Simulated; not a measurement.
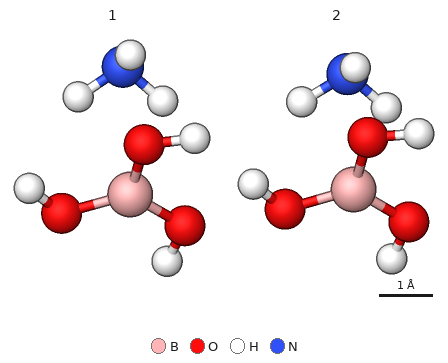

Two geometries of BNH₆O₃, drawn at one scale. One is the start of a relaxation, the other its converged end. The picture is a ball-and-stick view, seen from a free direction.

All numbers below come from RKS BLYP/6-31G* in the program. Settings: no spin polarisation; force threshold 0.03 eV/Å; at most 50 steps.

Question: Which of the two is the end point?

Answer: Structure 1 is the relaxed one. The run was meant to prepare an end point of a later path (reaction) calculation, from a guessed geometry; whether the relaxed structure still is that end point isn't judged here. The energy falls by 11.3 kJ/mol in 3 accepted moves (4 points after the start). Largest force component: 1.5 eV/Å at the start, 0.017 eV/Å at the end. The line search rejected the trial step at point 2 of the run, counted from 0. An H atom moves most after the best rigid fit: 0.30 Å. Largest moves by element: H 0.30 Å, N 0.22 Å, O 0.16 Å, B 0.15 Å. Among the contacts that change: B–O 1.445 → 1.386 Å, H–N 1.024 → 1.030 Å, B–O 1.380 → 1.385 Å.

Limits of the set-up: the start holds two separate molecules, 2.3 Å apart at their closest, whose relative position is a soft coordinate and is computed without a dispersion correction.

Cost: the BLYP/6-31G* relaxation behind this (11 atoms in its input) took 7.2 s of wall time on 2 threads of Intel Xeon Platinum 8488C (Sapphire Rapids), with a peak memory of 0.15 GiB. Command: `dft run input.yaml --threads 2 --pin off --max-ram 3072MiB --backend cpu --events-out ev --progress --plain --runs-dir out`. The host was shared, and the program was a development build.
